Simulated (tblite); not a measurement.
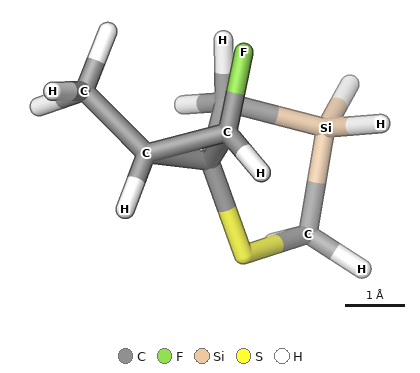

The structure as given in the input (stick view, seen at a tilt).

Run report: C₆H₁₁FSSi, geometry relaxation (part 1 of 4)

The run: geometry relaxation of C₆H₁₁FSSi. Method and program: GFN2-xTB geometry optimisation, gas phase (tblite 0.8.0).

It belongs to a series of runs on one base structure; here: C replaced by Si.

## Input
```
{"job": {"kind": "relax", "xc": "GFN2-xTB", "basis": "xTB"}, "charge": 0, "multiplicity": 1}
C      2.688700     0.064500     0.287200
C      1.606200    -0.376200    -0.671300
C      0.740200     0.631300    -1.337500
F      0.880700     1.951400    -0.900300
C      0.162200    -0.315600    -0.309500
C     -0.346800     0.362600     0.913900
Si    -2.167800     0.553800     0.514700
C     -2.529700    -1.238800     0.102600
S     -0.980600    -1.611500    -0.795300
H      2.529300     1.073600     0.704900
H      3.627400     0.109200    -0.304000
H      2.868900    -0.707200     1.077600
H      1.884400    -1.237500    -1.298600
H      0.426600     0.465000    -2.386900
H     -0.221300    -0.218100     1.848200
H      0.104800     1.371200     1.103900
H     -2.934200     1.038100     1.658500
H     -2.361500     1.331900    -0.704200
H     -3.426700    -1.356100    -0.526800
H     -2.555700    -1.880900     1.019900
```

The first line tells a small driver script what to run in tblite; the rest is the geometry in Å.

Run on 1 CPU thread, shared host.

Run as:
```bash
OMP_NUM_THREADS=1 python <driver script> task.json out
```

## Log
```
step      E/eV     max force
  0    -765.08998    1.688
  1    -765.27833    0.940
  2    -765.37852    0.621
  3    -765.42879    0.473
  4    -765.46397    0.409
  5    -765.47898    0.270
  6    -765.48976    0.229
  7    -765.49881    0.355
  8    -765.51067    0.342
  9    -765.52084    0.233
 10    -765.52771    0.198
 11    -765.53227    0.150
 12    -765.53633    0.144
 13    -765.54053    0.144
 14    -765.54444    0.146
 15    -765.54720    0.129
 16    -765.54923    0.124
 17    -765.55139    0.123
 18    -765.55402    0.183
 19    -765.55686    0.184
 20    -765.55933    0.107
 21    -765.56128    0.115
 22    -765.56313    0.109
 23    -765.56537    0.154
 24    -765.56812    0.163
 25    -765.57110    0.137
 26    -765.57384    0.145
 27    -765.57605    0.094
 28    -765.57782    0.107
 29    -765.57943    0.100
 30    -765.58119    0.156
 31    -765.58328    0.163
 32    -765.58570    0.109
 33    -765.58831    0.129
 34    -765.59089    0.111
 35    -765.59334    0.141
 36    -765.59562    0.124
 37    -765.59762    0.102
 38    -765.59917    0.082
 39    -765.60027    0.082
 40    -765.60123    0.077
 41    -765.60236    0.092
 42    -765.60369    0.104
 43    -765.60488    0.076
 44    -765.60566    0.060
 45    -765.60625    0.060
 46    -765.60692    0.067
 47    -765.60765    0.075
 48    -765.60824    0.071
 49    -765.60871    0.044
 50    -765.60906    0.034
 51    -765.60943    0.047
 52    -765.60986    0.052
 53    -765.61039    0.052
 54    -765.61088    0.064
 55    -765.61139    0.070
 56    -765.61194    0.066
 57    -765.61252    0.058
 58    -765.61311    0.053
 59    -765.61370    0.058
 60    -765.61426    0.064
 61    -765.61478    0.068
 62    -765.61541    0.070
 63    -765.61644    0.069
 64    -765.61757    0.074
 65    -765.61886    0.084
 66    -765.61987    0.067
 67    -765.61832    0.249
 68    -765.62123    0.061
 69    -765.62176    0.053
 70    -765.62389    0.073
 71    -765.62459    0.085
 72    -765.62652    0.069
 73    -765.62753    0.051
 74    -765.62801    0.088
 75    -765.62911    0.112
 76    -765.63013    0.086
 77    -765.63269    0.097
 78    -765.63331    0.123
 79    -765.63419    0.104
 80    -765.63630    0.115
 81    -765.63749    0.117
 82    -765.63948    0.129
 83    -765.64164    0.134
 84    -765.64249    0.073
 85    -765.64318    0.049
 86    -765.64409    0.060
 87    -765.64437    0.038
 88    -765.64469    0.031
 89    -765.64483    0.024
 90    -765.64491    0.020
 91    -765.64499    0.017
 92    -765.64507    0.019
 93    -765.64513    0.018
 94    -765.64517    0.016
 95    -765.64520    0.011
 96    -765.64523    0.011
 97    -765.64526    0.015
 98    -765.64530    0.020
 99    -765.64534    0.020
100    -765.64539    0.017
101    -765.64544    0.015
102    -765.64549    0.016
103    -765.64554    0.016
104    -765.64558    0.012
105    -765.64562    0.012
106    -765.64566    0.014
107    -765.64571    0.016
108    -765.64578    0.018
109    -765.64585    0.021
110    -765.64592    0.023
111    -765.64600    0.026
112    -765.64609    0.028
113    -765.64617    0.026
114    -765.64624    0.021
115    -765.64630    0.014
116    -765.64634    0.011
117    -765.64637    0.012
118    -765.64639    0.010
119    -765.64642    0.009
```

## Trajectory as extended XYZ (Å, eV, eV/Å), 41 of the 120 frames kept, from step=0 to step=119
```
20
Properties=species:S:1:pos:R:3:forces:R:3 step=0 energy=-765.08998
C     2.6887    0.0645    0.2872    0.9790  -0.3760  -0.0710
C     1.6062   -0.3762   -0.6713    0.5820  -0.7640   0.1070
C     0.7402    0.6313   -1.3375   -0.6140   0.1230  -0.3890
F     0.8807    1.9514   -0.9003   -0.1700  -0.8090  -0.9960
C     0.1622   -0.3156   -0.3095   -0.0420   0.8710   0.5180
C    -0.3468    0.3626    0.9139    0.2140   0.9570   1.3740
Si   -2.1678    0.5538    0.5147   -0.8540   0.8710   0.4130
C    -2.5297   -1.2388    0.1026    0.0520  -0.2590   0.6530
S    -0.9806   -1.6115   -0.7953   -0.1360  -1.1570  -0.9130
H     2.5293    1.0736    0.7049   -0.1330  -0.7370  -0.0760
H     3.6274    0.1092   -0.3040   -0.3840   0.0780   0.3670
H     2.8689   -0.7072    1.0776   -0.3710   0.8100  -0.4820
H     1.8844   -1.2375   -1.2986   -0.0370   0.3920   0.2760
H     0.4266    0.4650   -2.3869    0.4100   0.7610   0.6460
H    -0.2213   -0.2181    1.8482    0.1640   0.0820  -0.4840
H     0.1048    1.3712    1.1039   -0.0810  -0.9940  -0.2300
H    -2.9342    1.0381    1.6585   -0.0470   0.0230   0.0210
H    -2.3615    1.3319   -0.7042   -0.0180   0.1090  -0.0350
H    -3.4267   -1.3561   -0.5268    0.7040  -0.3280   0.2470
H    -2.5557   -1.8809    1.0199   -0.2170   0.3460  -0.9470
20
Properties=species:S:1:pos:R:3:forces:R:3 step=3 energy=-765.42879
C     2.7149    0.0523    0.2747   -0.1690  -0.0130  -0.1680
C     1.6149   -0.3905   -0.6584   -0.3140   0.0550   0.0740
C     0.7218    0.6152   -1.3330    0.0460  -0.2210   0.1260
F     0.8722    1.9198   -0.9614    0.0020   0.2220  -0.3370
C     0.1542   -0.2845   -0.2826   -0.1660  -0.4230  -0.0320
C    -0.3619    0.3894    0.9553   -0.2360  -0.1430  -0.1820
Si   -2.1999    0.5898    0.5327   -0.0340   0.0600   0.0380
C    -2.5117   -1.2313    0.1154    0.3610   0.1910  -0.2390
S    -0.9837   -1.6567   -0.8327    0.1300   0.2610   0.1470
H     2.5206    1.0307    0.7013   -0.1210  -0.0100   0.0530
H     3.6294    0.1146   -0.2941    0.3490   0.0400  -0.1140
H     2.8519   -0.6734    1.0647   -0.0030  -0.0960   0.2060
H     1.8846   -1.2289   -1.2892   -0.0480  -0.1010   0.0720
H     0.4454    0.5088   -2.3681    0.0310   0.1440  -0.1960
H    -0.2082   -0.2215    1.8369    0.0810  -0.1200   0.1720
H     0.1173    1.3439    1.0997    0.2690   0.1700   0.1100
H    -2.9486    1.0464    1.6732   -0.3070   0.1670   0.3030
H    -2.3639    1.3414   -0.7067   -0.0510   0.1420   0.0170
H    -3.3857   -1.3787   -0.5138    0.2010  -0.1800  -0.0710
H    -2.5688   -1.8763    0.9833   -0.0200  -0.1440   0.0210
20
Properties=species:S:1:pos:R:3:forces:R:3 step=6 energy=-765.48976
C     2.7154    0.0462    0.2634    0.0100  -0.0060   0.1020
C     1.5988   -0.3978   -0.6497    0.0660  -0.0120  -0.0420
C     0.7138    0.6016   -1.3318   -0.0390   0.0950  -0.1310
F     0.8692    1.9251   -1.0088   -0.0070   0.0030  -0.0200
C     0.1388   -0.3012   -0.2764    0.0850   0.2060  -0.0510
C    -0.3748    0.3890    0.9600    0.1220   0.0020   0.0320
Si   -2.2171    0.6095    0.5471   -0.0160   0.0150   0.1250
C    -2.4823   -1.2199    0.1059   -0.0720  -0.0240   0.0590
S    -0.9715   -1.6510   -0.8330    0.0750   0.0050   0.0390
H     2.5067    1.0172    0.7030   -0.0420   0.0440  -0.0330
H     3.6506    0.1186   -0.2970   -0.1540  -0.0290   0.0640
H     2.8467   -0.6691    1.0737    0.0390  -0.0360  -0.0290
H     1.8773   -1.2362   -1.2780   -0.1060  -0.1210   0.0530
H     0.4547    0.5302   -2.3777   -0.0100  -0.1540  -0.0920
H    -0.2003   -0.2290    1.8437   -0.0670   0.0340  -0.0150
H     0.1406    1.3392    1.1062    0.0170  -0.1480   0.0060
H    -2.9799    1.0625    1.7010   -0.1030   0.0220   0.0010
H    -2.3703    1.3589   -0.7031   -0.0560   0.0970   0.1430
H    -3.3514   -1.4010   -0.5199    0.1210  -0.0310  -0.1780
H    -2.5702   -1.8819    0.9682    0.1390   0.0370  -0.0310
20
Properties=species:S:1:pos:R:3:forces:R:3 step=9 energy=-765.52084
C     2.7099    0.0429    0.2708   -0.0910   0.0180  -0.0530
C     1.5951   -0.3996   -0.6532    0.0790   0.1210  -0.0410
C     0.7094    0.6062   -1.3519    0.1580  -0.0820   0.0030
F     0.8672    1.9340   -1.0407    0.0070  -0.1190  -0.0530
C     0.1406   -0.2868   -0.2834    0.0080   0.1700   0.0420
C    -0.3681    0.3858    0.9617   -0.1560   0.1060   0.0370
Si   -2.2264    0.6207    0.5747    0.0530  -0.0420  -0.0040
C    -2.4718   -1.2139    0.1033    0.0130   0.0690  -0.0360
S    -0.9499   -1.6397   -0.8210   -0.0270  -0.1570  -0.0710
H     2.4906    1.0196    0.6999    0.0190  -0.0810  -0.0120
H     3.6425    0.1163   -0.2905   -0.0890   0.0030   0.0430
H     2.8510   -0.6770    1.0781   -0.0500   0.0510  -0.0680
H     1.8536   -1.2625   -1.2610   -0.0500   0.0210   0.0520
H     0.4571    0.5135   -2.4022   -0.0030  -0.1010   0.0770
H    -0.2067   -0.2308    1.8482   -0.0040  -0.0630  -0.0680
H     0.1617    1.3199    1.1143    0.0470   0.0870   0.0410
H    -3.0184    1.0764    1.7192    0.0510  -0.0760  -0.1140
H    -2.3848    1.3871   -0.6722   -0.0380   0.0330   0.2280
H    -3.3111   -1.4193   -0.5559    0.0430   0.0410  -0.0250
H    -2.5465   -1.8822    0.9588    0.0300   0.0010   0.0200
20
Properties=species:S:1:pos:R:3:forces:R:3 step=12 energy=-765.53633
C     2.7008    0.0429    0.2701    0.0350   0.0190  -0.0110
C     1.5969   -0.3933   -0.6570   -0.0890  -0.0810   0.0790
C     0.7198    0.6019   -1.3633   -0.0610  -0.0130   0.0110
F     0.8688    1.9288   -1.0633    0.0660   0.0270  -0.0590
C     0.1406   -0.2687   -0.2846   -0.0410  -0.1160  -0.0080
C    -0.3735    0.3960    0.9660    0.0980   0.0210  -0.0380
Si   -2.2274    0.6213    0.5885    0.0080  -0.0540  -0.0260
C    -2.4631   -1.2083    0.0983    0.0770  -0.0640  -0.0460
S    -0.9387   -1.6449   -0.8196    0.0560   0.0700   0.0280
H     2.4833    1.0155    0.6988   -0.0140   0.0420   0.0490
H     3.6317    0.1163   -0.2844    0.0770   0.0320  -0.0510
H     2.8462   -0.6767    1.0737   -0.0820  -0.0120   0.0020
H     1.8364   -1.2732   -1.2461    0.0140   0.0170   0.0160
H     0.4578    0.4924   -2.4076   -0.0030  -0.0740   0.0000
H    -0.2110   -0.2380    1.8414    0.0030  -0.0210  -0.0730
H     0.1752    1.3195    1.1241   -0.0440   0.0900   0.0600
H    -3.0331    1.0742    1.7172    0.0130  -0.0790   0.0000
H    -2.3972    1.4078   -0.6327   -0.0430   0.1050   0.0490
H    -3.2870   -1.4229   -0.5763   -0.0360   0.0630   0.0440
H    -2.5317   -1.8800    0.9539   -0.0350   0.0280  -0.0280
20
Properties=species:S:1:pos:R:3:forces:R:3 step=15 energy=-765.54720
C     2.6972    0.0464    0.2680    0.0370   0.0090   0.0490
C     1.5901   -0.3962   -0.6502    0.0560  -0.0080  -0.0160
C     0.7213    0.5948   -1.3697   -0.0770   0.0070  -0.0140
F     0.8799    1.9250   -1.0899    0.0370  -0.0070  -0.0510
C     0.1370   -0.2642   -0.2846    0.0630   0.0580   0.0170
C    -0.3684    0.4077    0.9646    0.0210  -0.0420   0.0050
Si   -2.2246    0.6141    0.5943    0.0090   0.0550  -0.0120
C    -2.4473   -1.2106    0.0878   -0.0390   0.0090   0.0190
S    -0.9235   -1.6446   -0.8174    0.0160  -0.0220  -0.0100
H     2.4768    1.0162    0.7042    0.0040   0.0240   0.0010
H     3.6314    0.1211   -0.2859   -0.0190   0.0150   0.0010
H     2.8303   -0.6770    1.0695    0.0080  -0.0120   0.0300
H     1.8259   -1.2793   -1.2324    0.0490  -0.0490  -0.0100
H     0.4578    0.4637   -2.4102   -0.0050  -0.0280  -0.0390
H    -0.2128   -0.2469    1.8251    0.0390   0.0320   0.0180
H     0.1784    1.3330    1.1401   -0.0820  -0.0460  -0.0150
H    -3.0407    1.0579    1.7145   -0.0150  -0.0920   0.0890
H    -2.4137    1.4400   -0.5928   -0.0310   0.0970  -0.0550
H    -3.2744   -1.4149   -0.5850   -0.0400   0.0300   0.0170
H    -2.5258   -1.8755    0.9469   -0.0320  -0.0290  -0.0240
20
Properties=species:S:1:pos:R:3:forces:R:3 step=18 energy=-765.55402
C     2.6987    0.0497    0.2722   -0.0630  -0.0080  -0.0330
C     1.5928   -0.3982   -0.6496    0.0300   0.0610  -0.0670
C     0.7152    0.5900   -1.3762    0.1740  -0.0410  -0.0410
F     0.8924    1.9220   -1.1152   -0.0130  -0.0290  -0.0420
C     0.1423   -0.2584   -0.2829   -0.0150  -0.0460  -0.0240
C    -0.3648    0.4084    0.9640   -0.1090  -0.0030   0.0130
Si   -2.2231    0.6184    0.5952   -0.0490   0.0350  -0.0100
C    -2.4424   -1.2092    0.0832   -0.0320   0.0750  -0.0020
S    -0.9127   -1.6457   -0.8158   -0.0660  -0.0030   0.0290
H     2.4737    1.0202    0.7080    0.0180  -0.0250  -0.0170
H     3.6302    0.1267   -0.2863   -0.0090   0.0020   0.0580
H     2.8226   -0.6786    1.0723    0.0570   0.0380   0.0030
H     1.8279   -1.2891   -1.2246    0.0360   0.0270   0.0330
H     0.4566    0.4426   -2.4172   -0.0190   0.0010   0.0140
H    -0.2071   -0.2484    1.8199    0.0290   0.0000   0.0770
H     0.1686    1.3366    1.1478    0.0090   0.0180  -0.0310
H    -3.0467    1.0320    1.7272    0.0390  -0.0960   0.0290
H    -2.4282    1.4743   -0.5762    0.0050  -0.0070   0.0420
H    -3.2733   -1.4050   -0.5875   -0.0090   0.0140  -0.0200
H    -2.5280   -1.8775    0.9388   -0.0150  -0.0120  -0.0120
20
Properties=species:S:1:pos:R:3:forces:R:3 step=21 energy=-765.56128
C     2.6955    0.0530    0.2745    0.0240   0.0100  -0.0050
C     1.5999   -0.3965   -0.6545   -0.0470  -0.0710   0.0780
C     0.7268    0.5799   -1.3895   -0.0010  -0.0110  -0.0040
F     0.9061    1.9145   -1.1508   -0.0130   0.0070  -0.0150
C     0.1473   -0.2551   -0.2846   -0.0410  -0.0200  -0.0340
C    -0.3699    0.4088    0.9649    0.0490   0.0100  -0.0360
Si   -2.2276    0.6266    0.5958   -0.0110  -0.0590   0.0430
C    -2.4428   -1.1997    0.0783   -0.0330  -0.0030  -0.0220
S    -0.9093   -1.6472   -0.8107   -0.0530   0.0460   0.0120
H     2.4719    1.0225    0.7102   -0.0240   0.0090  -0.0040
H     3.6280    0.1338   -0.2787    0.0580  -0.0020   0.0280
H     2.8210   -0.6746    1.0752    0.0350   0.0340  -0.0090
H     1.8366   -1.2972   -1.2117    0.0360   0.0140   0.0010
H     0.4529    0.4169   -2.4241    0.0120   0.0020  -0.0090
H    -0.1976   -0.2479    1.8221   -0.0430   0.0490  -0.0090
H     0.1562    1.3417    1.1514    0.0320   0.0070  -0.0520
H    -3.0478    0.9867    1.7471    0.0200  -0.0420   0.0400
H    -2.4447    1.5143   -0.5510    0.0190  -0.0520   0.0640
H    -3.2741   -1.3904   -0.5933    0.0030   0.0070  -0.0540
H    -2.5335   -1.8793    0.9264   -0.0220   0.0660  -0.0110
20
Properties=species:S:1:pos:R:3:forces:R:3 step=24 energy=-765.56812
C     2.6949    0.0581    0.2757    0.0490   0.0120   0.0510
C     1.6000   -0.4043   -0.6478    0.0490   0.0170  -0.0170
C     0.7394    0.5673   -1.4028   -0.1560   0.0020   0.0480
F     0.9159    1.9068   -1.1877    0.0050  -0.0330   0.0220
C     0.1449   -0.2539   -0.2915    0.0410   0.0490   0.0510
C    -0.3697    0.4125    0.9592    0.0150   0.0390  -0.0150
Si   -2.2329    0.6244    0.6063    0.0580   0.0090   0.0720
C    -2.4496   -1.1896    0.0684   -0.0270  -0.0270  -0.0280
S    -0.9155   -1.6422   -0.8056    0.0370  -0.0470  -0.1080
H     2.4653    1.0259    0.7107   -0.0260   0.0310  -0.0100
H     3.6351    0.1401   -0.2657   -0.0100   0.0140  -0.0360
H     2.8272   -0.6646    1.0773    0.0110  -0.0150   0.0600
H     1.8501   -1.3038   -1.1981   -0.0020  -0.0550  -0.0130
H     0.4528    0.3917   -2.4323    0.0650  -0.0190  -0.0140
H    -0.1969   -0.2385    1.8223   -0.0200   0.0480  -0.0670
H     0.1532    1.3482    1.1441    0.0300  -0.0060  -0.0700
H    -3.0458    0.9359    1.7739   -0.0070  -0.0020   0.0770
H    -2.4571    1.5416   -0.5116    0.0000  -0.0330   0.0190
H    -3.2734   -1.3759   -0.6119   -0.0390   0.0010  -0.0490
H    -2.5429   -1.8692    0.9139   -0.0730   0.0140   0.0260
```

Timing: the GFN2-xTB geometry optimisation behind this (20 atoms in its input) needed 0.95 s on one thread of Arm Neoverse V2, with a peak memory of 0.18 GiB. The machine was shared with other jobs, which can slow a run.
